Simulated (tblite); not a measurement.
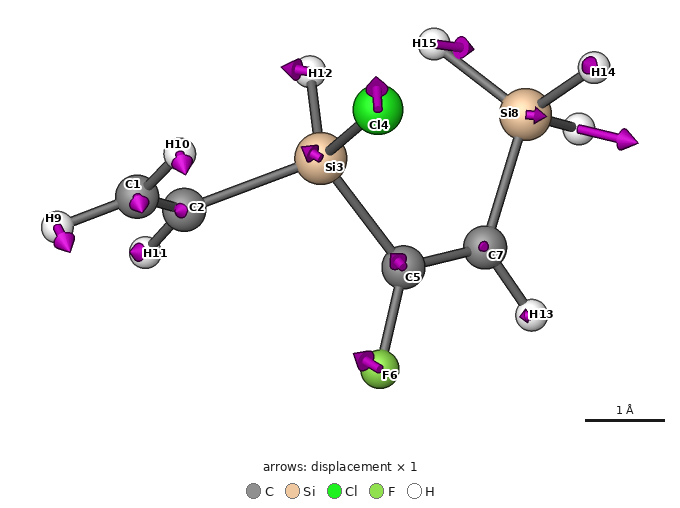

A relaxation of C$_{4}$H$_{8}$ClFSi$_{2}$. The starting structure is drawn; purple arrows show the displacements, at their true length. The two geometries are superimposed by the best rigid fit.

A ball-and-stick model, seen at a tilt.

All numbers below come from GFN2-xTB geometry optimisation, gas phase in tblite 0.8.0. 

Atoms of which element are displaced furthest, and by how much?

Hydrogen: up to 0.91 Å, against 0.62 Å for chlorine.

What did the optimiser do to the structure, and how much energy did it gain?

Over 120 geometry steps the energy falls by 0.375 eV. The largest move after the best rigid fit is that of an H atom, 0.91 Å. By element the largest moves are H 0.91 Å, Cl 0.62 Å, F 0.52 Å, C 0.34 Å, Si 0.33 Å. Near-neighbour distances that change, for instance: Si–Si 3.299 → 3.638 Å, C–Si 1.843 → 1.903 Å, Cl–Si 2.080 → 2.021 Å, C–Si 1.839 → 1.879 Å. Among the angles between lasting bonds that change: Si–C–C 120.4° → 129.8°, Si–C–F 119.9° → 112.6°, C–Si–H 105.9° → 112.3°. Among other motions, groups turn about C–Si by about 20°. The run took 1.8 s on 1 thread of Arm Neoverse N1, with other jobs on the host.
